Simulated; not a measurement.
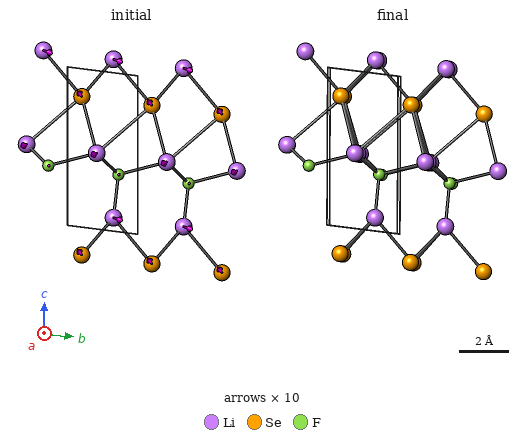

The structure of a crystal of Li2SeF (a generated structure, set up in Cm) before (left) and after (right) a relaxation, at one scale. The purple arrows give the displacements (the part carried along by the change of the cell is left out), 10 times their true length.

Style: ball-and-stick. Shown: the cell of the calculation, repeated 1 × 2 × 1 with one cell outlined, along the a axis.

The calculation used DFT PBE, scalar-relativistic, plane waves, PAW. Set-up: plane-wave cutoff 420 eV; k-point mesh 16 × 16 × 8; occupations gaussian; smearing width 0.1 eV; no spin polarisation; cell and atoms relaxed; force threshold 0.01 eV/Å; at most 80 steps.

> What changed between the two?

The run was cut off at its time limit before the relaxation converged, so the last structure is only a point on the way. After 2 geometry steps the energy has fallen by 2.2 meV per atom. Largest force component: 0.019 eV/Å at the start, 0.036 eV/Å at the end. Pressure: 0.02 GPa at the start and −0.05 GPa at the end. The largest move relative to the cell is that of a Li atom, 0.072 Å roughly along [1 1 0]. By element the largest moves are Li 0.072 Å, Se 0.047 Å, F 0.012 Å. The drawn cell changes as follows: a = b 3.112 → 3.084 Å (−0.9 %), c 6.619 → 6.576 Å (−0.6 %), α 100.4° → 99.6°, β 100.4° → 99.6°, γ 68.9° → 73.0°; the volume changes by +0.2 %. Near-neighbour distances that change, for instance: Li–Se 3.004 → 3.062 Å, F–Li 2.080 → 2.107 Å, Li–Se 2.573 → 2.588 Å, Li–Se 2.740 → 2.726 Å. Among the angles between lasting bonds that change: Li–F–Li 115.7° → 121.0°, F–Li–F 115.7° → 121.0°, Se–Li–Se 88.9° → 93.9°. The space group stays Cm (No. 8). Cost: 5 min on 1 thread of Arm Neoverse V1, with other jobs on the host, peak memory 0.89 GiB.
